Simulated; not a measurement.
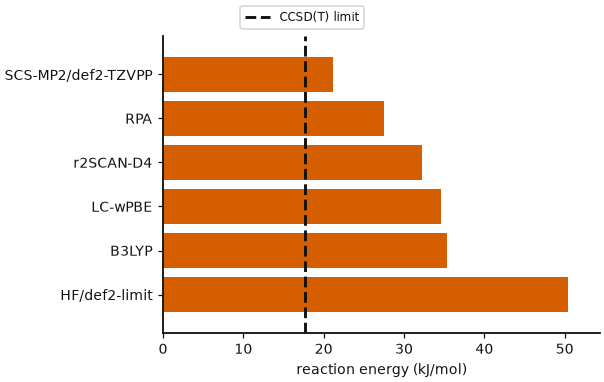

Electronic reaction energy of C₂H₃ClF₂ (CC(F)(F)Cl) + HCl (Cl) → C₂H₃Cl₂F (CC(F)(Cl)Cl) + HF (F) (SMILES in brackets) at several levels (functionals in def2-TZVPP unless a basis is named), isolated molecules at PBE0-D4 triple-zeta geometries, minima by their frequencies, no zero-point or thermal terms. The line is frozen-core CCSD(T) at the basis limit (MP2 extrapolated from triple and quadruple zeta, plus CCSD(T) less MP2 in a smaller set). RPA holds a correlation term that converges slowly with the basis, so part of the distance to the limit is basis error. No dispersion term is added to LC-wPBE and B3LYP. The distance of SCS-MP2/def2-TZVPP to the limit includes basis error. The limit lies 8.5 kJ/mol from CCSD(T)/def2-TZVPP, so the line itself is uncertain by a part of that.

### Which level comes closest to the line (CCSD(T) limit), and which misses most?

Closest SCS-MP2/def2-TZVPP (21.1 kJ/mol), against 17.6 kJ/mol; farthest HF/def2-limit (50.4 kJ/mol).

### Give the values.

| level | kJ/mol | less CCSD(T) limit |
| --- | --- | --- |
| SCS-MP2/def2-TZVPP | 21.1 | 3.5 |
| RPA | 27.5 | 9.9 |
| r2SCAN-D4 | 32.3 | 14.6 |
| LC-wPBE | 34.6 | 16.9 |
| B3LYP | 35.3 | 17.7 |
| HF/def2-limit | 50.4 | 32.8 |
| CCSD(T) limit | 17.6 | 0.0 |
